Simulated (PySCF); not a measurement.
## A study: C2H4, SMILES `C=C`

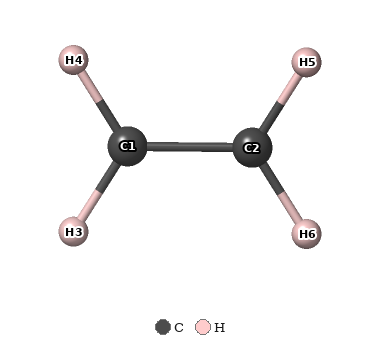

The molecule, with its atoms numbered as below. No frequency check shows the geometry to be a minimum.

Cartesian coordinates (Å):

```
C1      -0.6582    0.0000    0.0000
C2       0.6582    0.0000    0.0000
H3      -1.2293   -0.9140    0.0000
H4      -1.2293    0.9140    0.0000
H5       1.2293    0.9140    0.0000
H6       1.2293   -0.9140    0.0000
```

Part 1: Bonding charge

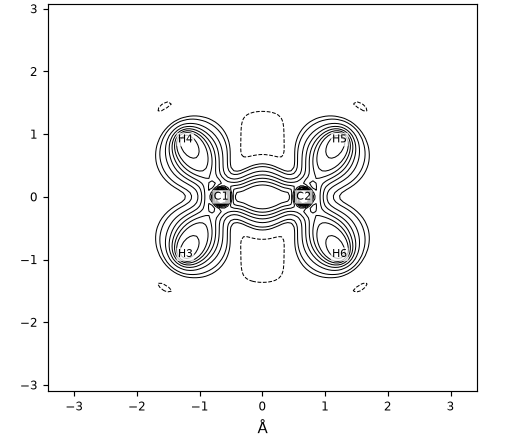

Deformation density (molecule less spherical, spin-averaged free atoms) in the molecular plane; contours at ±0.05 to ±0.8 e/Å³; solid lines: gain, dashed lines: loss.

Computed with PySCF, PBE0/def2-TZVP, geometry: GFN2-xTB.

> Describe the bonding that the map shows.

C1–C2: +0.79 e/Å³ at the bond critical point (bond length 1.32 Å, Mayer order 2.0). C1–H3, C2–H6, C1–H4 and C2–H5: +0.76 e/Å³ at the bond critical point (bond length 1.08 Å, Mayer order 1.0). In all, 1.3 electrons gather in the regions of gain relative to the promolecule.

> Where do the Hirshfeld charges lie?

The highest Hirshfeld charge is on H3, H4, H5 and H6 (+0.05 e), the lowest on C1 and C2 (−0.10 e).

```csv
atom,charge (e)
C1,−0.10
C2,−0.10
H3,+0.05
H4,+0.05
H5,+0.05
H6,+0.05
```

Part 2: Bond critical points

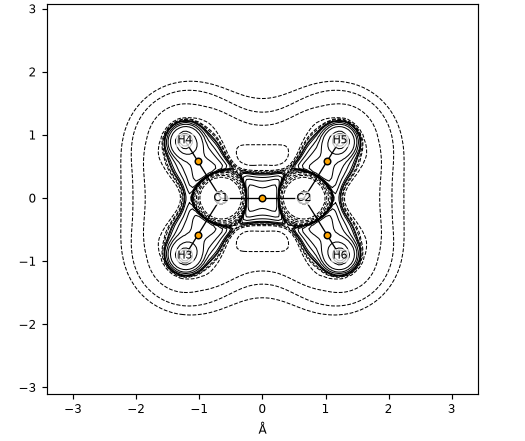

Negative Laplacian of the density (−∇²ρ) in the molecular plane (solid lines positive, dashed lines negative, contours at ±0.02 to ±8 a.u.), with bond paths and bond critical points (dots).

> At which bond critical points in this plane is charge locally concentrated, and at which depleted?

Concentrated (∇²ρ < 0): C1–C2 (−1.14 a.u.); C1–H3, C2–H6, C1–H4 and C2–H5 (−1.03 a.u.). At none is it depleted.

> Where along C1–H3 does the critical point lie?

0.69 Å from C1 and 0.38 Å from H3.

Part 3: Electrostatic potential

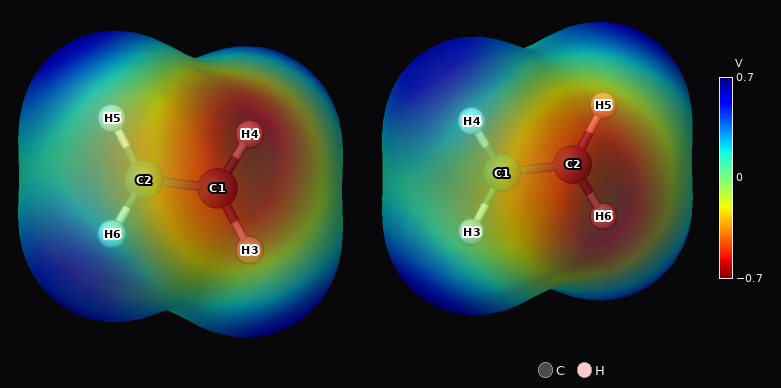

Electrostatic potential on the surface of electron density 0.001 a.u. (back view left, front view right).

> Where are the extremes of the potential on the surface?

Highest: 0.58 V, 1.3 Å from H3, and at like points elsewhere. Lowest: −0.68 V, off the C1–C2 bond (2.2 Å from its atoms), and at like points elsewhere. The surface is sampled at points, so like sites can differ by a few per cent and only the strongest of them is named.

> What volume does the surface enclose, and what is the dipole moment?

About 58 Å³; the dipole moment is 0.0 D.

Part 4: In an electric field

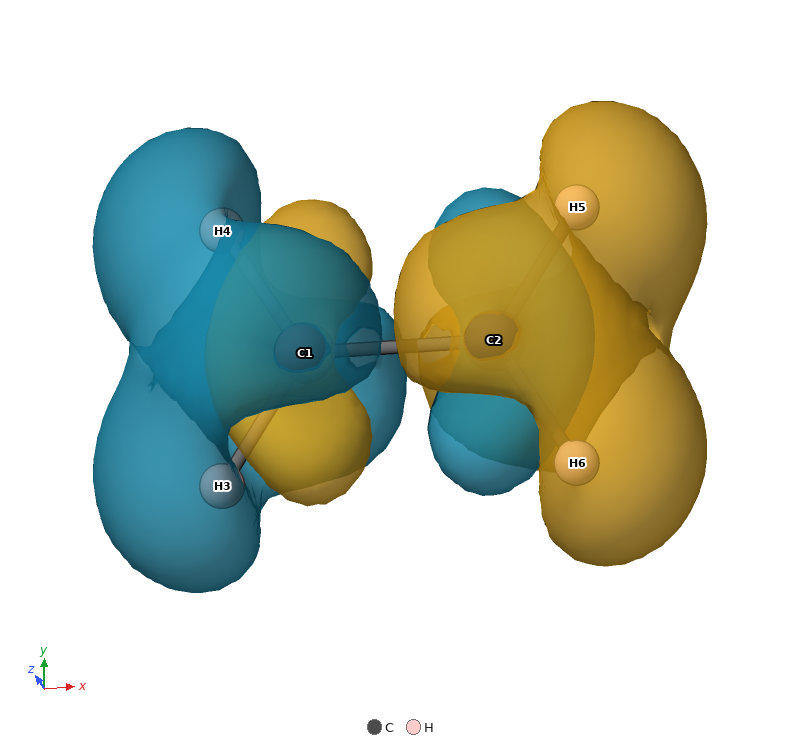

Change of the electron density in a uniform field of 0.21 V/Å, surfaces at ±0.0015 e/Å³ (yellow: gain, teal: loss).

Computed with PySCF, PBE0/def2-TZVP, geometry: GFN2-xTB. A basis without diffuse functions makes polarisabilities too small.

The field was applied in both directions; the picture shows the one opposite to the script's first.

> Along which Cartesian direction does the field point?

Along −x: electrons gather on the +x side, against the field.

> How large is the response?

The induced dipole is 0.35 D (along the field); α along this axis, from the fields in both directions, is 34 bohr³ (5.0 Å³).

Part 5: Removing or adding an electron

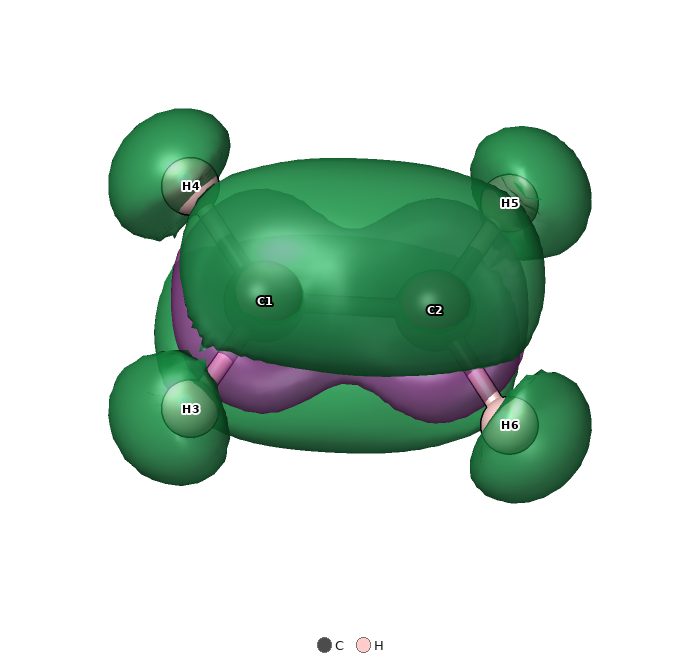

Fukui function f⁻ = ρ(N) − ρ(N−1) at fixed geometry, surfaces at ±0.03 e/Å³ (green positive, purple negative).

Method: PBE0/def2-TZVP; geometry: GFN2-xTB; program: PySCF.

> Which atoms respond most to the removal of an electron?

f⁻ (Hirshfeld-condensed) is largest on C1 and C2 (0.31 each); the vertical ionisation energy is 10.55 eV. Condensed values hint at sites of electrophilic attack but needn't mark the atom that reacts. Orbital relaxation makes it negative in places (0.17 e in all).

Time and hardware: 3 timed runs behind this (inputs of 6 atoms) needed 5.2 to 50 s of wall time each, on one thread of Intel Xeon Platinum 8259CL (Skylake/Cascade Lake). The hosts were shared with other jobs.
